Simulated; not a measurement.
# C3H6O: what the fields show

| atom | x (Å) | y (Å) | z (Å) |
| --- | --- | --- | --- |
| O | -2.5206 | -0.1008 | -2.5108 |
| C | -1.8226 | 0.5816 | -1.7955 |
| C | -1.5573 | 2.0469 | -2.0976 |
| C | -1.1641 | 0.0193 | -0.5468 |
| H | -2.0819 | 2.3371 | -3.0173 |
| H | -1.8964 | 2.6805 | -1.2608 |
| H | -0.4753 | 2.2266 | -2.2145 |
| H | -1.4269 | -1.0406 | -0.4340 |
| H | -1.4891 | 0.5798 | 0.3459 |
| H | -0.0680 | 0.1259 | -0.6079 |

Method: DFT B3LYP, Gaussian basis def2-SVP.

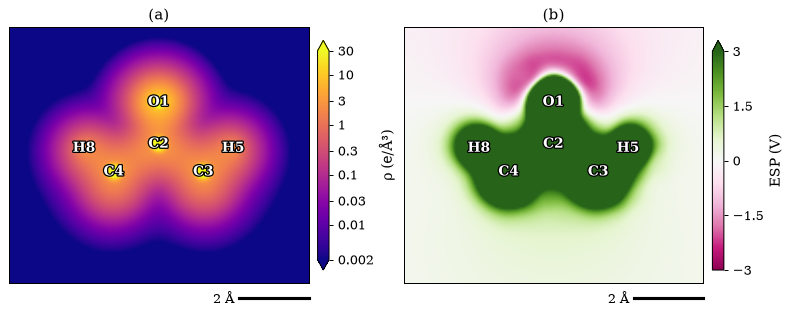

Figure 1. (a) electron density; (b) molecular electrostatic potential on the plane of atoms O1, C2 and C4.

Question: What do the fields say about this system?

Answer:
- The section cuts through O, C and H sites.
- C–O (1.21 Å): ρ is about 3.3 e/Å³ halfway.
- C–C (1.52 Å): ρ is about 1.7 e/Å³ halfway.
- C–H (1.10 Å): ρ at the midpoint is about 1.9 e/Å³.
- In this plane, outside the dense part of the molecule, the potential is most negative (−2.2 V) near O1.

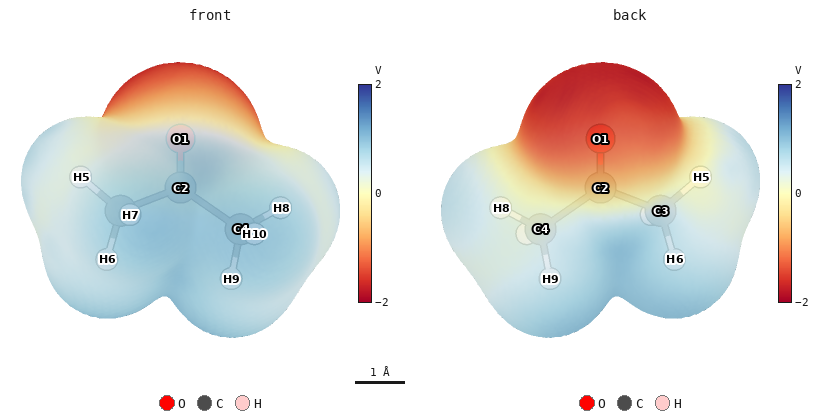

Figure 2. The molecular electrostatic potential painted on the density surface at 0.002 e/bohr³, seen from the front and from behind; the colour scale runs from red (negative) to blue (positive).

Question: Which sites attract a positive test charge, and which a negative one?

Answer: A positive charge is drawn to the negative regions and a negative charge to the positive ones. The most negative region (about −1.8 V) lies over O1, the most positive (about +1.0 V) over the C and H atoms. O1 is a likely acceptor of a hydrogen bond.

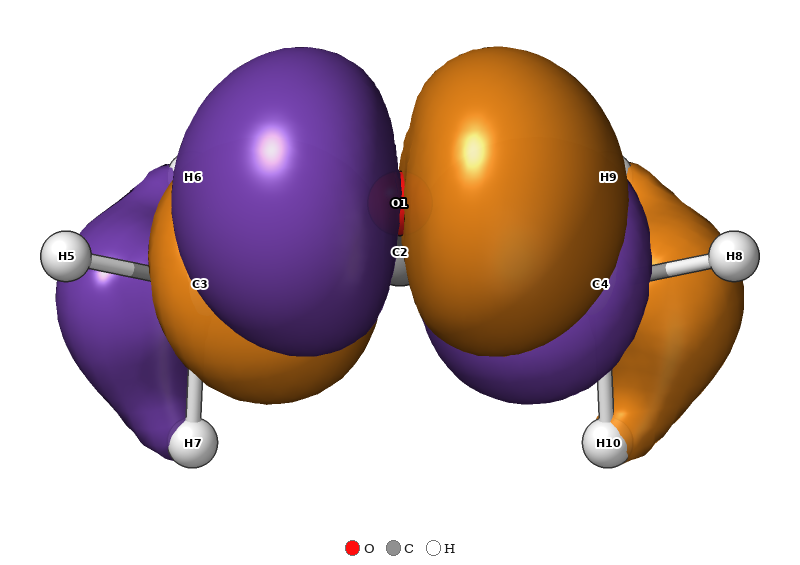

Figure 3. The HOMO at ±0.1 Å⁻³ᐟ² (orange and purple are the two phases), seen from one side.

Question: Where does this orbital lie, and at what energy?

Answer: By Hirshfeld shares it lies mainly on O1 (about 65 %), C2 (about 10 %), C3 (about 10 %) and C4 (about 10 %). Its energy is −6.80 eV.

The B3LYP relaxation behind this (10 atoms in its input) took 22 s of wall time on 4 threads of AMD EPYC (Zen 3), with a peak memory of 0.17 GiB. Command: `dft run input.yaml --threads 4 --pin off --max-ram 10240MiB --backend cpu --events-out ev --progress --plain --runs-dir out`. The host was shared, so the time is rough. The program was a development build.
